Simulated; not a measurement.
# Run report: Na3SCl, single-point calculation

- system: Na3SCl (5 atoms in the cell)
- method: DFT LDA, scalar-relativistic, plane waves, PAW, no spin polarisation

Figures and captions count atoms from 1; the log counts them from 0 in places.

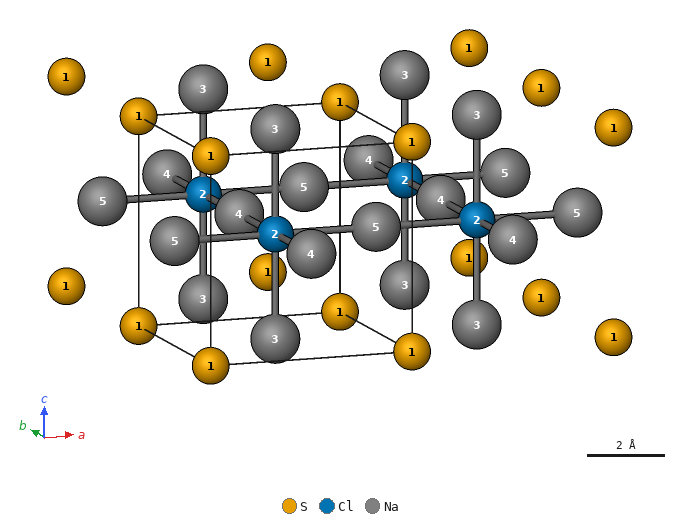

The structure (ball-and-stick view of the cell of the calculation, repeated 2 × 2 × 1, seen slightly off an axis; atoms are numbered from 1 in the order of the input).

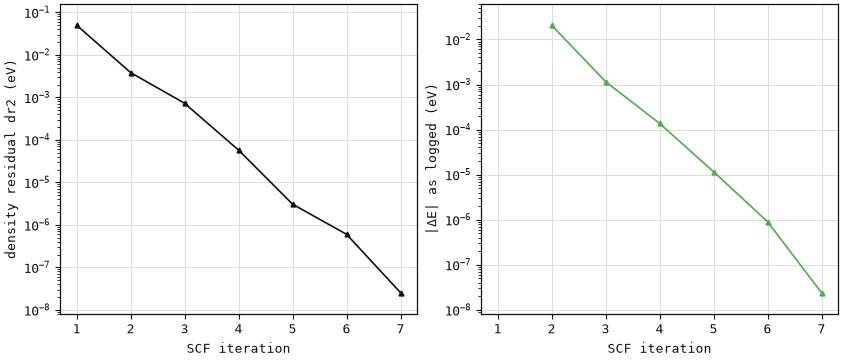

Convergence of the self-consistent field: density residual dr2 and size of the energy change against the SCF iteration. The residual falls at every step.

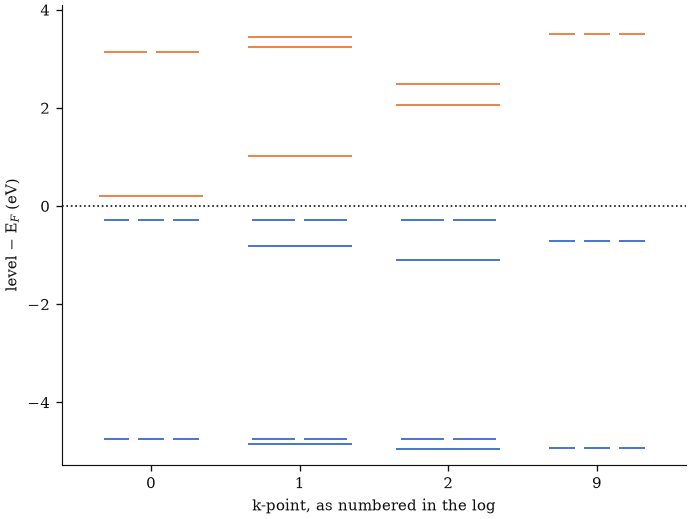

Kohn–Sham levels near the Fermi level (dotted) at the few k-points that the log prints; levels within 0.02 eV of each other stand side by side. Among these points the highest filled and lowest empty levels are 0.48 eV apart; the gap on the full mesh, 0.40 eV, has an edge at a point that isn't printed.

The input and output of the run follow.

## Input file
```yaml
crystal:
  lattice:
    - [5.5853747054, 0.0, 0.0]
    - [0.0, 5.5853747054, 0.0]
    - [0.0, 0.0, 5.5853747054]
  atoms:
    - { symbol: S, position: [0.0, 0.0, 0.0] }
    - { symbol: Cl, position: [0.5, 0.5, 0.5] }
    - { symbol: Na, position: [0.5, 0.5, 0.0] }
    - { symbol: Na, position: [0.5, 0.0, 0.5] }
    - { symbol: Na, position: [0.0, 0.5, 0.5] }
basis:
  ecutwfc: 420
kpoints:
  mp_grid: { grid: [4, 4, 4] }
hamiltonian:
  xc: lda
scf:
  occupations: { method: gaussian, width: 0.05 }
output:
  forces: true
  stress: true
  eigenvalues: true
```

Command:
```bash
dft run input.yaml --threads 1 --pin off --max-ram 1280MiB --backend cpu --events-out ev --progress --plain --runs-dir out
```

## The program's output
```
Engine: dft, x86_64-unknown-linux-gnu
Pseudopotentials: kind: paw
Pseudopotential: S, paw, valence charge 6, recommended cutoff 420 eV (normal), S.paw
Pseudopotential: Cl, paw, valence charge 7, recommended cutoff 420 eV (normal), Cl.paw
Pseudopotential: Na, paw, valence charge 9, recommended cutoff 420 eV (normal), Na.paw
Functional definition: SPW92
  exchange = slater_x
  correlation = pw_c
Crystal: 5 atoms, lattice volume = 174.244 Å³
Basis set: ecut = 420 eV, 3407 PW (Γ)
Bands: 25, of which v1, the nominal top of the filled ones, is band 20 counted from 1 (19 counted from 0)
Symmetry: 48 space group operations
Space group: Pm-3m (ITA 221), of the structure as read, at distance tolerance 5.6e-5 Å
k-points: 10 of 64
Non-local potential: S, projectors of the file, l = 0: 2, l = 1: 2, l = 2: 2
Non-local potential: Cl, projectors of the file, l = 0: 2, l = 1: 2, l = 2: 2
Non-local potential: Na, projectors of the file, l = 0: 3, l = 1: 2, l = 2: 1
PAW form: soft (Blöchl's): semilocal exchange-correlation on the pseudo side does not see the compensation charge
PAW frozen core: S, regenerated for the run's functional, and the local potential with it (the file was generated under x = pbe(κ = 0.804, μ = 0.2195149727645171), c = pbe(β = 0.06672455060314922))
PAW frozen core: Cl, regenerated for the run's functional, and the local potential with it (the file was generated under x = pbe(κ = 0.804, μ = 0.2195149727645171), c = pbe(β = 0.06672455060314922))
PAW frozen core: Na, regenerated for the run's functional, and the local potential with it (the file was generated under x = pbe(κ = 0.804, μ = 0.2195149727645171), c = pbe(β = 0.06672455060314922))
PAW one-centre angular grid: S, 110 points (default); XC on 64 Gauss nodes
PAW one-centre angular grid: Cl, 110 points (default); XC on 64 Gauss nodes
PAW one-centre angular grid: Na, 110 points (default); XC on 64 Gauss nodes
Initial density: superposition of atomic densities (neutral atoms: chi_scale 0, normalization atom), corrected by the library's trained network
Initial wavefunctions: pseudopotential atomic-orbital guess
Functional: x = slater, c = lda
SCF iter   1: F=—  HF=-6317.420092 eV  |F-HF|=—  |Δ(HF+E_count)|=         —  Δρ=5.35e-3  dr2=4.97e-2  ethr=1.77e-3  ⟨swp⟩=6.3  Hψ=1084  notcnv=0
preconditioner: auto → Resta (q_TF=auto, 2.135 Å⁻¹)  ε∞=3.1  [insulator: Δε(μ)=0.273 eV  Ē_g=7.202 eV  σ=0.050 eV  W_gap=1.00  n_scr=26 (ndim 8)  ℏωp=10.5 eV  f_vac=0.078  D(μ)=0.00/eV (n_scr^D=0)  ε∞_Penn≈3.1]
SCF iter   2: F=—  HF=-6317.399408 eV  |F-HF|=—  |Δ(HF+E_count)|=   2.07e-2  Δρ=1.83e-3  dr2=3.82e-3  ethr=1.24e-4  ⟨swp⟩=2.9  Hψ=560  notcnv=0  defer=4
SCF iter   3: F=—  HF=-6317.398245 eV  |F-HF|=—  |Δ(HF+E_count)|=   1.16e-3  Δρ=6.32e-4  dr2=7.24e-4  ethr=9.54e-6  ⟨swp⟩=2.6  Hψ=445  notcnv=0  defer=6
SCF iter   4: F=—  HF=-6317.398108 eV  |F-HF|=—  |Δ(HF+E_count)|=   1.37e-4  Δρ=1.81e-4  dr2=5.72e-5  ethr=1.81e-6  ⟨swp⟩=2.0  Hψ=261  notcnv=0  defer=6
SCF iter   5: F=—  HF=-6317.398096 eV  |F-HF|=—  |Δ(HF+E_count)|=   1.16e-5  Δρ=3.13e-5  dr2=3.06e-6  ethr=1.43e-7  ⟨swp⟩=2.0  Hψ=311  notcnv=0  defer=6
SCF iter   6: F=—  HF=-6317.398097 eV  |F-HF|=—  |Δ(HF+E_count)|=   9.02e-7  Δρ=1.40e-5  dr2=5.99e-7  ethr=7.65e-9  ⟨swp⟩=2.0  Hψ=321  notcnv=0  defer=6
SCF iter   7: F=-6317.398097 eV  HF=-6317.398097 eV  |F-HF|=5.38e-9  |Δ(HF+E_count)|=   2.40e-8  Δρ=2.47e-6  dr2=2.54e-8  ethr=2.50e-10  ⟨swp⟩=7.1  Hψ=1034  notcnv=0
SCF 1 converged in 7 iterations: F = -6317.398097 eV  dr2 = 2.54e-8
  greatest PAW one-centre occupation: 0.999 electrons in one spin orbital (limit 2), on the Na atom at site 4 (counted from 0), in its partial waves of l = 0
SCF converged after 7 iterations
Free energy (F): -6317.398097 eV
Harris-Foulkes:  -6317.398097 eV  (|F-HF|=5.38e-9)
Internal energy: -6317.398097 eV  (E = F + TS)
E sigma→0 (E₀):  -6317.398097 eV
Fermi energy:    1.042275 eV
--- Per-component energies (eV) ---
  E_band       = -803.414655
  E_kinetic    = 623.199581
  E_local      = -4978.580348  (includes V_loc(G=0)·N_el)
  E_nonlocal   = 408.434243
  E_hartree    = 1810.622457
  E_xc         = -312.476960
  E_vxc        = -352.746527  (∫ρ·V_xc dr)
  E_paw        = -1927.925182  (= ΣΔE_a)
  E_vpaw       = -124.962561  (= ΣTr[D̂ρ^β])
  E_aug_tail   = 0.000086  (compensation charges beyond the density's cutoff)
  E_ewald      = -1941.438334
  E_core_change = 0.766359  (= ΣΔE_core)
  E_smearing   = -0.000000  (= −TS)
  E_closure    = 0.000000  (closes the sum)
  Σ components = -6317.398097   (vs F -6317.398097, Δ=0.00e0)
--- Forces (eV/Å), atoms counted from 1 ---
  atom   1  S     -0.00000000    -0.00000000     0.00000000
  atom   2  Cl     0.00000000    -0.00000000    -0.00000000
  atom   3  Na     0.00000000    -0.00000000     0.00000000
  atom   4  Na     0.00000000    -0.00000000     0.00000000
  atom   5  Na     0.00000000    -0.00000000     0.00000000
  max |Σ_I F_I| component: 1.09e-28 eV/Å
--- Stress (GPa, compression-positive) ---
       -4.658143      -0.000000       0.000000
       -0.000000      -4.658143       0.000000
        0.000000       0.000000      -4.658143
  P = ⅓ Tr σ = -4.6581 GPa (-46.581 kbar)
--- Band table (eV; the first three rows and the last of 10) ---
  k-point 0: bands = ["-51.2748", "-51.2739", "-51.2739", "-23.7843", "-23.7843", "-23.7843", "-23.7611", "-23.7611", "-23.7611", "-23.7607", "-23.7607", "-23.7607", "-15.2461", "-8.8221", "-3.7101", "-3.7101", "-3.7101", "0.7598", "0.7598", "0.7598", "1.2400", "4.1925", "4.1925", "6.8939", "6.8939"]
  k-point 1: bands = ["-51.2747", "-51.2740", "-51.2739", "-23.7844", "-23.7837", "-23.7837", "-23.7619", "-23.7615", "-23.7615", "-23.7612", "-23.7609", "-23.7609", "-15.2360", "-8.8157", "-3.8075", "-3.7043", "-3.7043", "0.2276", "0.7620", "0.7620", "2.0529", "4.2791", "4.4909", "6.4650", "6.4650"]
  k-point 2: bands = ["-51.2745", "-51.2742", "-51.2739", "-23.7845", "-23.7831", "-23.7831", "-23.7631", "-23.7620", "-23.7620", "-23.7612", "-23.7609", "-23.7609", "-15.2260", "-8.8094", "-3.9001", "-3.6985", "-3.6985", "-0.0488", "0.7639", "0.7639", "3.1018", "3.5288", "5.2301", "5.5658", "6.2198"]
  k-point 9: bands = ["-51.2742", "-51.2742", "-51.2742", "-23.8048", "-23.7742", "-23.7742", "-23.7672", "-23.7672", "-23.7672", "-23.7570", "-23.7570", "-23.7570", "-15.1862", "-8.7829", "-3.8835", "-3.8835", "-3.8835", "0.3271", "0.3271", "0.3271", "4.5568", "4.5568", "4.5568", "5.1991", "5.1991"]
```

## Key numbers

```csv
quantity,value
outcome,converged
space group (tolerance 0.01 Å),Pm-3m (221)
electrons treated,40
free energy,−6317.3981 eV
Fermi energy,1.042 eV
gap on the k-point mesh,0.40 eV
pressure,−4.66 GPa
largest force (length of the vector),under 0.001 eV/Å
hardware,"1 thread of an x86-64 CPU, shared host"
wall time,2.9 s
peak memory,0.4 GiB
```
